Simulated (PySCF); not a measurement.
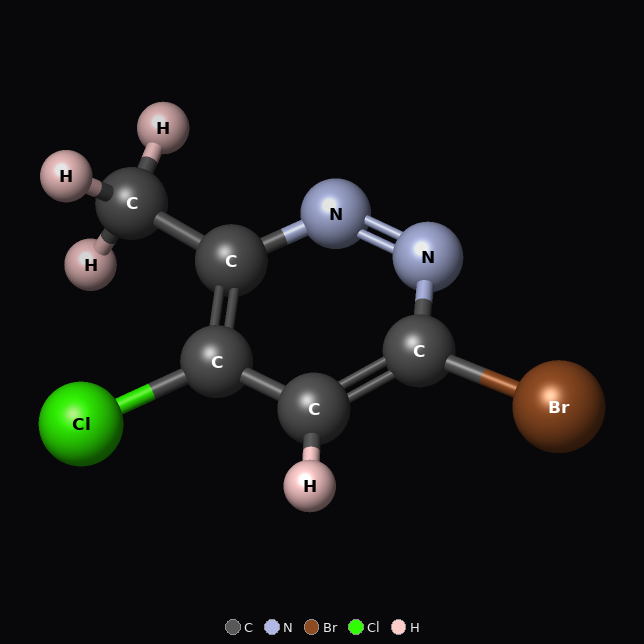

The picture shows a molecular structure as a ball-and-stick model.

Computed geometry: GFN2-xTB optimisation. No frequency run is at hand to confirm it as a minimum.

Identify the structure.

The molecule is C₅H₄BrClN₂. SMILES: `Cc1nnc(Br)cc1Cl`. Independent rings (smallest set): 1 of 6 members, 1 of them aromatic. Among its groups: C–Cl bond, C–Br bond. This geometry has Cs symmetry. Coordination: 1 C tetrahedral; 4 C trigonal planar; 2 N bent.

The parts below concern this one geometry. Atoms keep their numbers from picture to picture.

## Shape

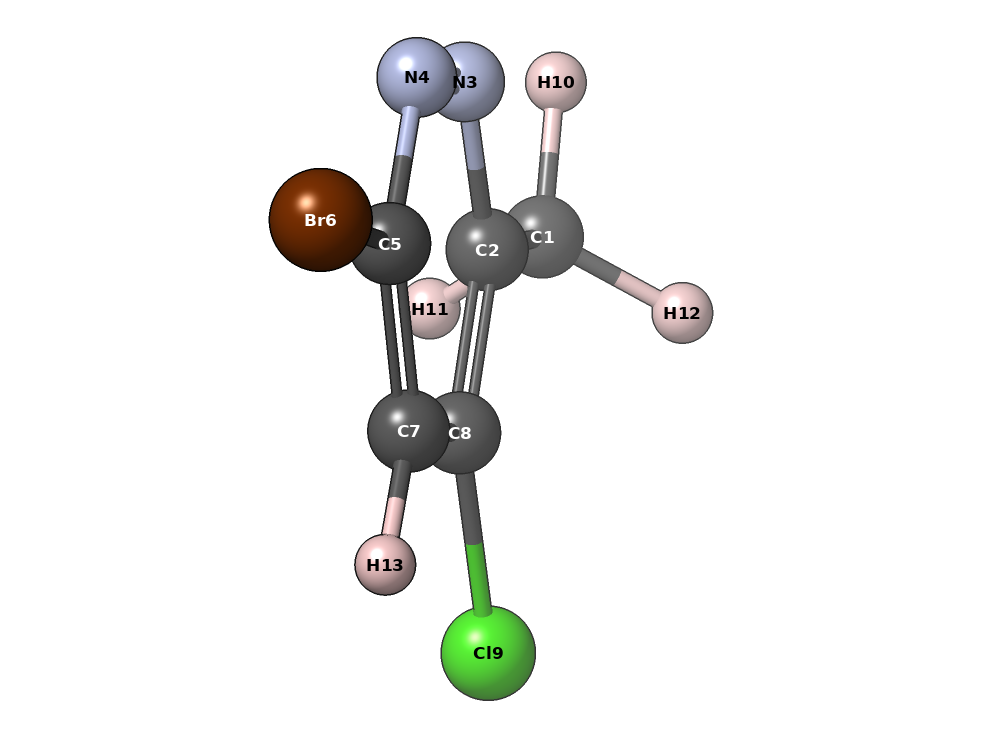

C1 lies behind C2. The molecule seen a little off the C2–C1 bond, C2 in front. Depth is shown by fading: the farther an atom, the more it takes the colour of the background. No frequency run is at hand to confirm it as a minimum.

What is the torsion angle N3–C2–C1–H10? The sign is positive where the front bond must turn clockwise to cover the back bond.

Answer. 0°, synperiplanar (eclipsed).

## Dipole moment

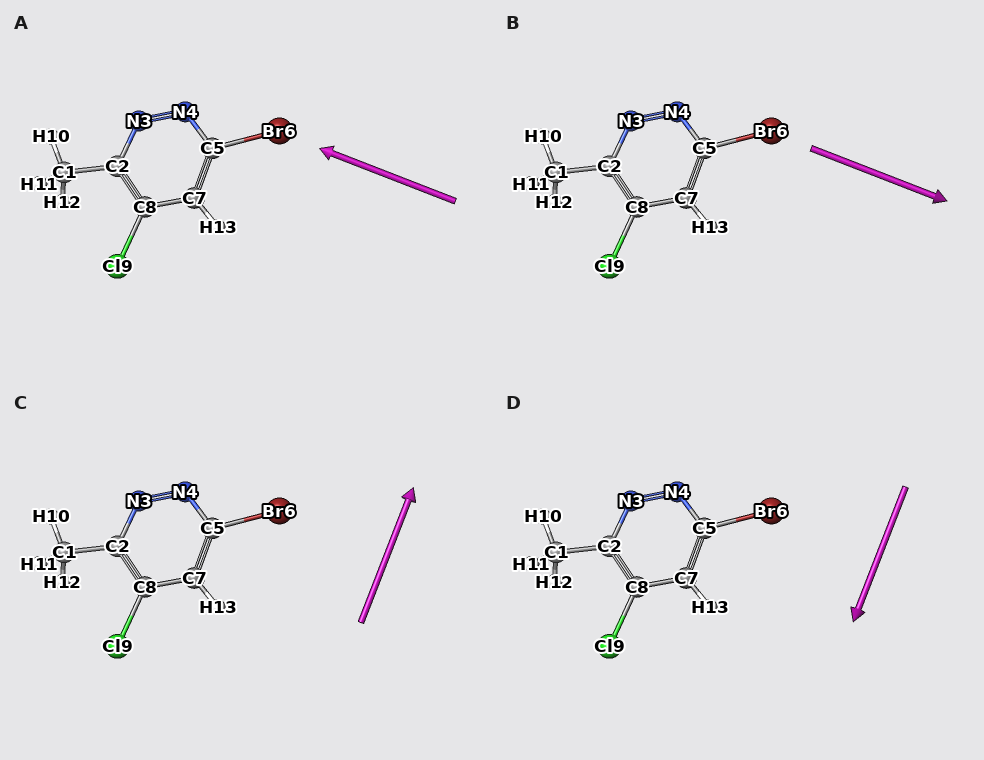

The same molecule four times, each with an arrow. No frequency run is at hand to confirm it as a minimum. Level of theory: PBE0/def2-SVPD, gas phase (PySCF 2.14.0).

Which arrow points along the dipole moment, from the negative to the positive end?

Answer. D. The dipole moment is 3.18 D; it points from the side of Br6 to the side of Cl9 (the outermost atoms at the two ends).

## Polarisability

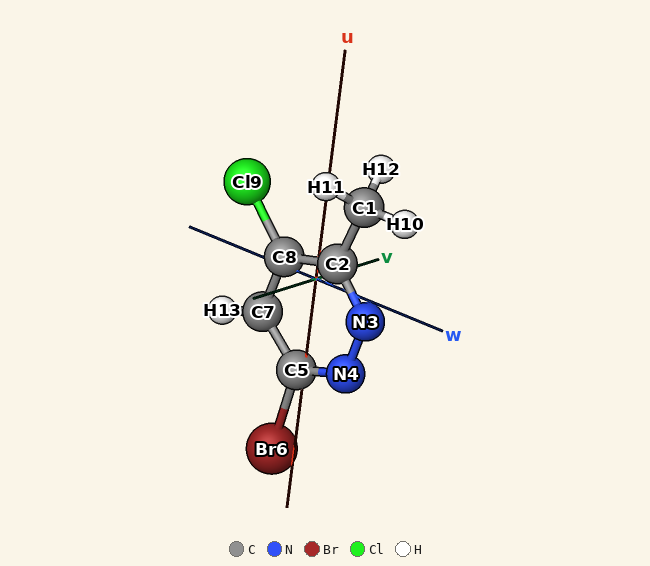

The lines u, v and w are the principal axes of the static dipole polarisability. No frequency run is at hand to confirm it as a minimum. Computed with PBE0/def2-SVPD (PySCF 2.14.0).

Along which axis is the molecule most polarisable, and along which least?

Answer. Most along u (close to the long direction C1···Br6), least along v.

Give the three principal values.

Answer. u 155.0, v 66.5, w 106.3 bohr³; mean 109.3, anisotropy 76.8 bohr³.

## Excitation

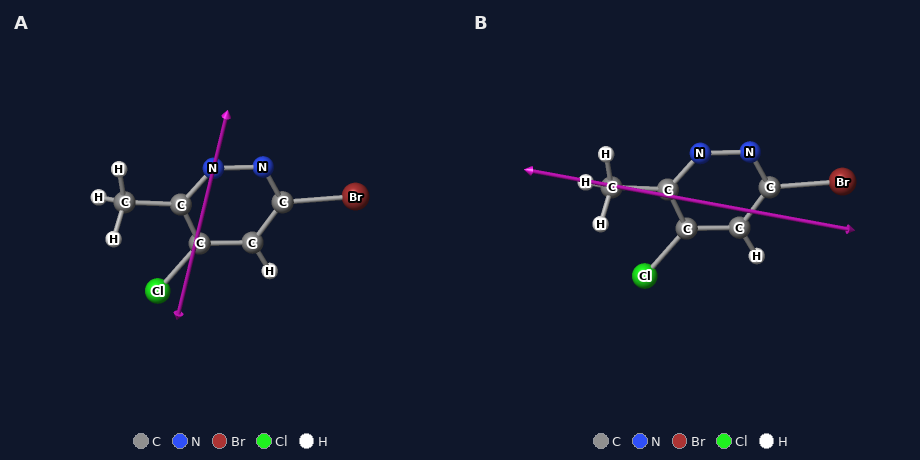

The double arrows show the directions of two transition dipoles from the ground state (lengths mean nothing). No frequency run is at hand to confirm it as a minimum. Properties computed with TDDFT PBE0/def2-SVPD, vertical, gas phase, core orbitals frozen in the response (PySCF 2.14.0).

One belongs to singlet state 3 and one to singlet state 6. Which is which?

Answer. A: state 3, 4.92 eV (252 nm), oscillator strength 0.019, mainly HOMO−1 → LUMO (weight 0.90).
B: state 6, 5.70 eV (217 nm), oscillator strength 0.088, mainly HOMO−1 → LUMO+1 (weight 0.66).

The geometry is semi-empirical. Around Br such bond lengths and angles can be off by a tenth of an ångström or more and by several degrees, and values that hang on the shape move with them.

The TDDFT PBE0/def2-SVPD run behind this (13 atoms in its input) took 2.1 min of wall time on one thread (processor not recorded).
